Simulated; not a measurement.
**ClF2H2O2Ta: molecular dynamics**

Purpose: to follow the molecule's vibrations and see whether its bonds hold. The start is relaxed first. Runs: 150 steps of 0.5 fs under a Langevin thermostat at 300 K; 150 steps of 0.5 fs under a Langevin thermostat at 400 K.

All numbers below are computed with an electronic-structure code (RKS PBE/def2-SVP).

## 1. The structure to begin with

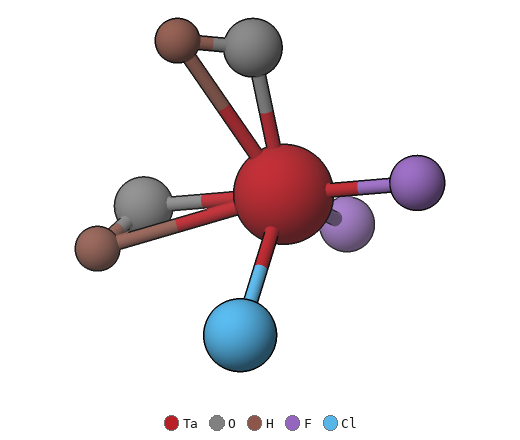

The starting structure, seen from a chosen angle (tantalum red, oxygen grey, hydrogen brown, fluorine purple, chlorine blue).

Structure file:

```xyz
8

Ta    0.0000    0.0000    0.0000
O     2.0200    0.0000    0.0000
H     2.3571   -0.5308    0.7903
O     0.0000    0.0000    2.0200
H    -0.2547   -0.9174    2.3571
F     0.0000    0.0000   -1.9300
F    -0.9650    1.6714    0.0000
Cl   -1.2350   -2.1390    0.0000
```

## 2. Relaxing the start

The input, input.yaml:

```yaml
crystal:
  periodic: [false, false, false]
  atoms:
    - { symbol: Ta, position_ang: [0.0, 0.0, 0.0] }
    - { symbol: O, position_ang: [2.02, 0.0, 0.0] }
    - { symbol: H, position_ang: [2.3571, -0.5308, 0.7903] }
    - { symbol: O, position_ang: [0.0, 0.0, 2.02] }
    - { symbol: H, position_ang: [-0.2547, -0.9174, 2.3571] }
    - { symbol: F, position_ang: [0.0, 0.0, -1.93] }
    - { symbol: F, position_ang: [-0.965, 1.6714, 0.0] }
    - { symbol: Cl, position_ang: [-1.235, -2.139, 0.0] }
basis:
  gaussian: { orbitals: def2-SVP }
hamiltonian:
  xc: pbe
relax:
  f_tol: 0.02
  max_steps: 40
output:
  orbitals: {}
```

Launch:

```bash
dft run input.yaml --threads 2 --pin off --max-ram 3072MiB --backend cpu --events-out ev --progress --plain --runs-dir out
```

The log of the run, shortened:

```text
Warning: RAYON_NUM_THREADS=2 ignored (pool sized by the plan → 2); use --threads N
[...]
Functional definition: PBE
[...]
1197 factors; their error is unknown
[...]
mean field -23617.64352481 eV, -867.9323909232 hartree, gradient 5.6e-5 eV, S^2 0.000000; 0 other end points of the search recorded, 0 dependent functions left out
[...]
reference -23617.64358965 eV, -867.9323933059 hartree; 33, 33 occupied and 83, 83 virtual orbitals, 1197 factors
relax step   1: F+E_penalty+E_count = -23617.64352481 eV  Δ(F+E_penalty+E_count) = +0.000e0 eV  max|allowed force component| = 2.113e0 eV/Å  Δτ_max = 0.0000 Å  (33 SCF iters, accepted)
[...]
relax step   3: F+E_penalty+E_count = -23618.23636692 eV  Δ(F+E_penalty+E_count) = -9.403e-2 eV  max|allowed force component| = 1.864e0 eV/Å  Δτ_max = 0.1861 Å  (36 SCF iters, accepted)
[...]
relax step   5: F+E_penalty+E_count = -23618.38920303 eV  Δ(F+E_penalty+E_count) = -8.465e-2 eV  max|allowed force component| = 2.862e-1 eV/Å  Δτ_max = 0.1429 Å  (36 SCF iters, accepted)
[...]
relax step   7: F+E_penalty+E_count = -23618.41498961 eV  Δ(F+E_penalty+E_count) = -1.978e-2 eV  max|allowed force component| = 1.940e-1 eV/Å  Δτ_max = 0.0445 Å  (30 SCF iters, accepted)
[...]
relax step   9: F+E_penalty+E_count = -23618.42830130 eV  Δ(F+E_penalty+E_count) = -6.332e-3 eV  max|allowed force component| = 3.058e-1 eV/Å  Δτ_max = 0.1117 Å  (31 SCF iters, accepted)
[...]
relax step  10: F+E_penalty+E_count = -23618.43129952 eV  Δ(F+E_penalty+E_count) = -2.998e-3 eV  max|allowed force component| = 9.958e-2 eV/Å  Δτ_max = 0.0382 Å  (31 SCF iters, accepted)
[...]
relax step  11: F+E_penalty+E_count = -23618.43238910 eV  Δ(F+E_penalty+E_count) = -1.090e-3 eV  max|allowed force component| = 8.185e-2 eV/Å  Δτ_max = 0.0372 Å  (31 SCF iters, accepted)
[...]
1197 factors; their error is unknown
```

## 3. More of the same log: start relaxed

Output, continued, shortened:

```text
mean field -23618.43337832 eV, -867.9614175041 hartree, gradient 2.0e-5 eV, S^2 0.000000; 0 other end points of the search recorded, 0 dependent functions left out
[...]
reference -23618.43344338 eV, -867.9614198952 hartree; 33, 33 occupied and 83, 83 virtual orbitals, 1197 factors
relax step  12: F+E_penalty+E_count = -23618.43337832 eV  Δ(F+E_penalty+E_count) = -9.892e-4 eV  max|allowed force component| = 2.750e-2 eV/Å  Δτ_max = 0.0460 Å  (30 SCF iters, accepted)
[...]
relax step  18: F+E_penalty+E_count = -23618.43406901 eV  Δ(F+E_penalty+E_count) = -6.861e-5 eV  max|allowed force component| = 2.510e-2 eV/Å  Δτ_max = 0.0120 Å  (30 SCF iters, accepted)
[...]
relax step  19: F+E_penalty+E_count = -23618.43409507 eV  Δ(F+E_penalty+E_count) = -2.606e-5 eV  max|allowed force component| = 4.829e-3 eV/Å  Δτ_max = 0.0057 Å  (31 SCF iters, accepted)
1197 factors; their error is unknown
[...]
reference -23618.43416011 eV, -867.9614462343 hartree; 33, 33 occupied and 83, 83 virtual orbitals, 1197 factors
Total energy: -23618.43416011 eV, -867.9614462343 hartree
Atom 0 at     0.008726    -0.156815    -0.012256 Å, force     0.000377    -0.003964    -0.004829 eV/Å
Atom 1 at     1.907800    -0.208497    -0.074697 Å, force    -0.000135     0.000508     0.000560 eV/Å
Atom 2 at     2.470373    -0.324307     0.713242 Å, force    -0.000125    -0.000348    -0.000217 eV/Å
Atom 3 at    -0.074079    -0.360632     1.878646 Å, force     0.000699     0.002506     0.000733 eV/Å
Atom 4 at    -0.383990    -0.343661     2.795498 Å, force    -0.000780    -0.000055     0.001330 eV/Å
Atom 5 at    -0.072013     0.169412    -1.884048 Å, force     0.000036     0.000722     0.001263 eV/Å
Atom 6 at    -0.869983     1.511043     0.173100 Å, force    -0.000253     0.000311     0.001414 eV/Å
Atom 7 at    -1.064433    -2.202341    -0.352086 Å, force     0.000182     0.000319    -0.000254 eV/Å
Dipole moment:     0.334392    -0.077160     0.908174 e Å
```

Run time: 31 s. Hardware: 2 threads of Intel Xeon 6975P-C (Granite Rapids), shared host; peak memory 0.18 GiB.

The steps of the relaxation:

```
step  energy from step 1 (eV)  largest force component (eV/Å)
   1                   0.0000                          2.1133
   2                  -0.4988                          1.2983
   3                  -0.5928                          1.8637
   4                  -0.6610                          1.2854
   5                  -0.7457                          0.2862
   6                  -0.7517                          0.6734
   7                  -0.7715                          0.1940
   8                  -0.7784                          0.3837
   9                  -0.7848                          0.3059
  10                  -0.7878                          0.0996
  11                  -0.7889                          0.0819
  12                  -0.7899                          0.0275
 13x                  -0.7595                          1.5030
  14                  -0.7904                          0.0171
 15x                  -0.7903                          0.1383
  16                  -0.7905                          0.0325
 17x                  -0.7904                          0.0749
  18                  -0.7905                          0.0251
  19                  -0.7906                          0.0048
```

Step 1 is the start. 3 steps were tried and not accepted (marked x).

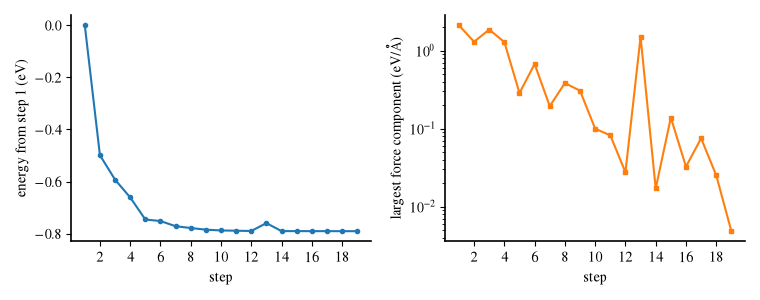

Energy and largest force along the relaxation.

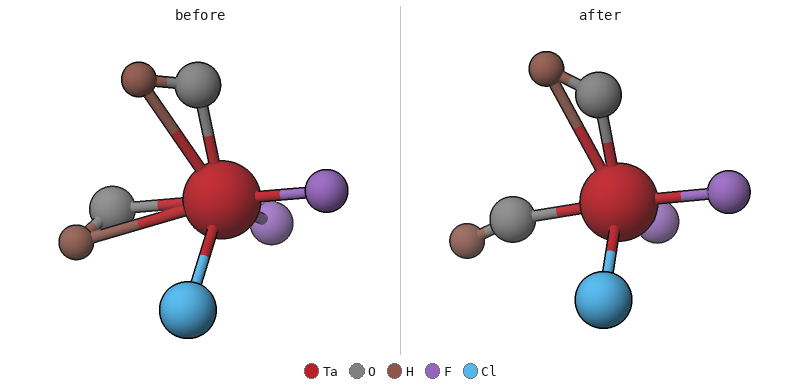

Before and after, at one scale.

After: Bond lengths: Ta1–O2 1.901 Å, O2–H3 0.975 Å, Ta1–O4 1.904 Å, O4–H5 0.968 Å, Ta1–F6 1.902 Å, Ta1–F7 1.894 Å, Ta1–Cl8 2.335 Å. Angles: Ta1–O2–H3 123.6°, O2–Ta1–O4 94.2°, O2–Ta1–F6 90.8°, O2–Ta1–F7 119.4°, O2–Ta1–Cl8 115.5°, O4–Ta1–F6 173.8°, O4–Ta1–F7 88.7°, O4–Ta1–Cl8 91.8°, F6–Ta1–F7 85.7°, F6–Ta1–Cl8 89.3°, F7–Ta1–Cl8 124.9°, Ta1–O4–H5 162.3°.

## 4. Run 1

150 steps of 0.5 fs under a Langevin thermostat at 300 K, from the relaxed start.

The input, input.yaml:

```yaml
crystal:
  periodic: [false, false, false]
  atoms:
    - { symbol: Ta, position_ang: [0.008726, -0.156815, -0.012256] }
    - { symbol: O, position_ang: [1.9078, -0.208497, -0.074697] }
    - { symbol: H, position_ang: [2.470373, -0.324307, 0.713242] }
    - { symbol: O, position_ang: [-0.074079, -0.360632, 1.878646] }
    - { symbol: H, position_ang: [-0.38399, -0.343661, 2.795498] }
    - { symbol: F, position_ang: [-0.072013, 0.169412, -1.884048] }
    - { symbol: F, position_ang: [-0.869983, 1.511043, 0.1731] }
    - { symbol: Cl, position_ang: [-1.064433, -2.202341, -0.352086] }
basis:
  gaussian: { orbitals: def2-SVP }
hamiltonian:
  xc: pbe
md:
  timestep: 0.5
  n_steps: 150
  ensemble: nvt_langevin
  temperature: 300.0
  initial_velocities: maxwell_boltzmann
  seed: 85161
  friction: 0.001
```

Launch:

```bash
dft run input.yaml --threads 2 --pin off --max-ram 3072MiB --backend cpu --events-out ev --progress --plain --runs-dir out
```

The log of the run, shortened:

```text
Warning: RAYON_NUM_THREADS=2 ignored (pool sized by the plan → 2); use --threads N
[...]
[... 1 set-up line as earlier in the session ...]
[...]
1197 factors; their error is unknown
[...]
mean field -23618.43411870 eV, -867.9614447125 hartree, gradient 5.4e-5 eV, S^2 0.000000; 0 other end points of the search recorded, 0 dependent functions left out
[...]
reference -23618.43418388 eV, -867.9614471079 hartree; 33, 33 occupied and 83, 83 virtual orbitals, 1197 factors
md step     0: t =     0.00 fs  T =   262.5 K  F+E_penalty+E_count = -23618.43411870 eV  E_kin = 0.271446 eV  (30 SCF iters)
[...]
md step    18: t =     9.00 fs  T =   209.2 K  F+E_penalty+E_count = -23618.37674057 eV  E_kin = 0.216357 eV  (31 SCF iters)
[...]
md step    36: t =    18.00 fs  T =   134.5 K  F+E_penalty+E_count = -23618.29703590 eV  E_kin = 0.139091 eV  (32 SCF iters)
[...]
md step    54: t =    27.00 fs  T =   114.7 K  F+E_penalty+E_count = -23618.27886110 eV  E_kin = 0.118590 eV  (31 SCF iters)
[...]
md step    72: t =    36.00 fs  T =   121.2 K  F+E_penalty+E_count = -23618.29866558 eV  E_kin = 0.125290 eV  (31 SCF iters)
md step    73: t =    36.50 fs  T =   104.7 K  F+E_penalty+E_count = -23618.28585958 eV  E_kin = 0.108295 eV  (31 SCF iters)
md step    74: t =    37.00 fs  T =    95.9 K  F+E_penalty+E_count = -23618.27590020 eV  E_kin = 0.099132 eV  (31 SCF iters)
```

## 5. The output, continued: dynamics from the start

Output, continued, shortened:

```text
md step    75: t =    37.50 fs  T =    97.9 K  F+E_penalty+E_count = -23618.27327064 eV  E_kin = 0.101261 eV  (31 SCF iters)
[...]
md step    94: t =    47.00 fs  T =   116.2 K  F+E_penalty+E_count = -23618.29361945 eV  E_kin = 0.120140 eV  (31 SCF iters)
[...]
md step   113: t =    56.50 fs  T =   122.9 K  F+E_penalty+E_count = -23618.29158972 eV  E_kin = 0.127119 eV  (31 SCF iters)
[...]
md step   132: t =    66.00 fs  T =   144.8 K  F+E_penalty+E_count = -23618.30600063 eV  E_kin = 0.149706 eV  (31 SCF iters)
[...]
md step   149: t =    74.50 fs  T =   153.3 K  F+E_penalty+E_count = -23618.31606721 eV  E_kin = 0.158477 eV  (31 SCF iters)
[...]
md step   150: t =    75.00 fs  T =   166.6 K  F+E_penalty+E_count = -23618.32903144 eV  E_kin = 0.172318 eV  (31 SCF iters)
Total energy: -23618.32909632 eV, -867.9575852112 hartree
Atom 0 at    -0.010595    -0.166021    -0.033824 Å, force    -0.073349    -0.265663     0.606351 eV/Å
Atom 1 at     1.844968    -0.067313    -0.213893 Å, force     1.231363    -0.390545     0.270373 eV/Å
Atom 2 at     2.599416    -0.402324     0.336198 Å, force    -0.730868     0.354139    -0.356253 eV/Å
Atom 3 at     0.082053    -0.380868     1.868624 Å, force    -0.221487    -0.035330    -0.353503 eV/Å
Atom 4 at    -0.348836    -0.339048     2.729582 Å, force    -0.031760    -0.011286     0.330435 eV/Å
Atom 5 at    -0.206166     0.121319    -1.890526 Å, force    -0.335450     0.124821    -0.398181 eV/Å
Atom 6 at    -0.868938     1.513868     0.242429 Å, force     0.011886    -0.368414    -0.159049 eV/Å
Atom 7 at    -0.935197    -2.347870    -0.290325 Å, force     0.149666     0.592278     0.059828 eV/Å
Dipole moment:     0.396242    -0.086839     0.738810 e Å
```

It took 3.5 min on 2 threads of Intel Xeon 6975P-C (Granite Rapids), shared host; peak memory 0.18 GiB.

## 6. The trajectory

One step in 8; energies are changes from step 0:

| time (fs) | T (K) | potential energy change (meV/atom) |
| --- | --- | --- |
| 0.0 | 262 | 0.0 |
| 4.0 | 243 | 3.1 |
| 8.0 | 201 | 7.9 |
| 12.0 | 146 | 16.0 |
| 16.0 | 105 | 20.6 |
| 20.0 | 85 | 23.8 |
| 24.0 | 78 | 24.4 |
| 28.0 | 89 | 23.2 |
| 32.0 | 116 | 19.2 |
| 36.0 | 121 | 16.9 |
| 40.0 | 147 | 14.0 |
| 44.0 | 155 | 13.2 |
| 48.0 | 137 | 14.7 |
| 52.0 | 127 | 16.7 |
| 56.0 | 113 | 19.0 |
| 60.0 | 130 | 18.1 |
| 64.0 | 124 | 18.4 |
| 68.0 | 150 | 16.2 |
| 72.0 | 165 | 14.9 |
| 75.0 | 167 | 13.1 |

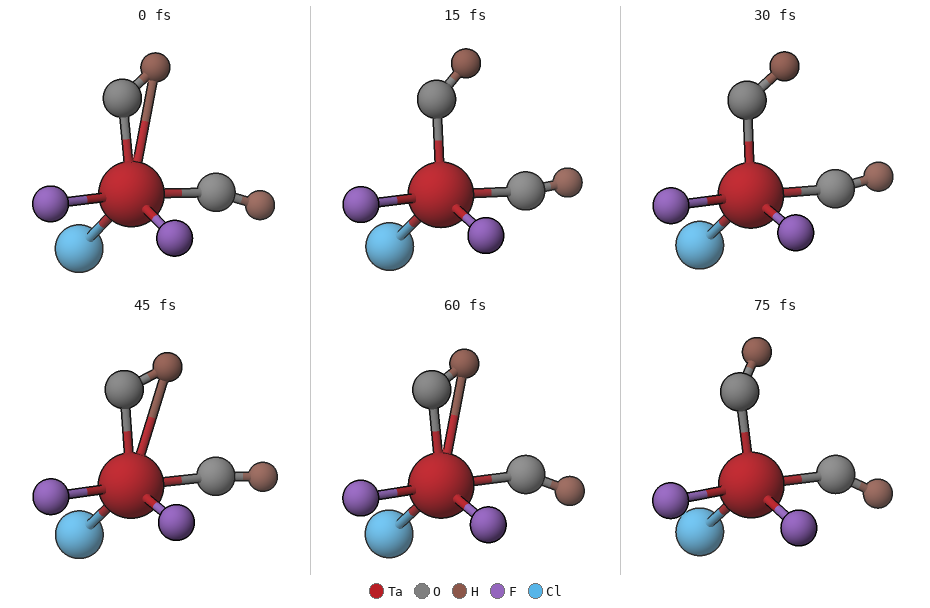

Six frames of the run, seen from a chosen angle. Sticks join atoms within a bonding distance in each frame.

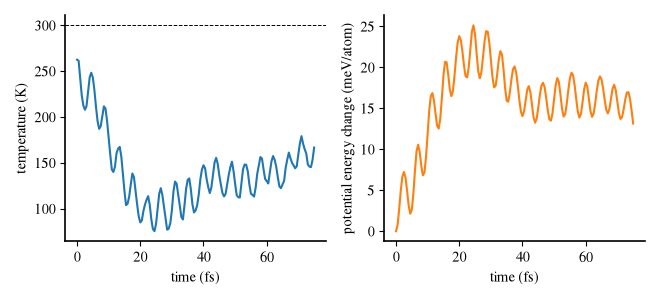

Time series of the run, each on its own scale. The dashed line is the set temperature.

[end of part 1 of 2]
